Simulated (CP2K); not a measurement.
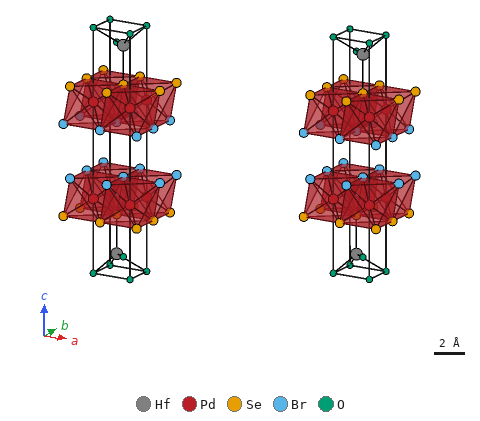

Two geometries of crystalline Hf₂Pd₂Se₂Br₂O₃ (a generated structure, set up in P-3m1), drawn at one scale. One is the start of a relaxation, the other its converged end. A polyhedral model of the cell of the calculation, seen slightly off an axis.

Level of theory: CP2K, Kohn-Sham DFT of a periodic cell, PBEsol, GTH-PBE with UZH-DZVP basis. (k-point mesh 6 × 6 × 2; occupations fermi-dirac; smearing width 0.05 eV; target pressure 0 GPa; optimiser BFGS; no spin polarisation)

**Which of the two is the end point?**

The right one is the relaxed one. The run lets cell and atoms move. The energy falls by 14.7 meV per atom in 40 geometry steps. The largest force component goes from 0.37 to 0.018 eV/Å. The largest moves relative to the cell, 0.22 Å, are those of Br atoms. By element the largest moves are Br 0.22 Å, Pd 0.17 Å, Se 0.10 Å, O 0.02 Å, Hf 0.02 Å. The volume changes by −6.6 %, with a 3.726 → 3.667 Å (−1.6 %), b 3.726 → 3.669 Å (−1.5 %), c 17.009 → 16.350 Å (−3.9 %), γ 120.0° → 119.8°. Some distances before and after: Hf–Hf 3.113 → 3.051 Å, Hf–O 2.369 → 2.315 Å, Hf–O 2.428 → 2.378 Å, Br–Pd 2.697 → 2.664 Å. Within 0.06 Å the space group is P-3m1 at the start and P-3m1 at the end; at a tighter tolerance small leftover displacements or strains of the cell lower it.

Limits of the set-up: layers or molecules are held without a dispersion correction, so their spacing is unreliable.

The PBEsol cell relaxation behind this (11 atoms in its input) needed 16 min of wall time on 6 MPI ranks of Arm Neoverse V2. The command was `OMP_NUM_THREADS=1 mpirun -n 6 cp2k.psmp -i hf2pd2se2br2o3_vcrelax.inp -o hf2pd2se2br2o3_vcrelax.out`. The host was shared with other jobs, which can slow a run.
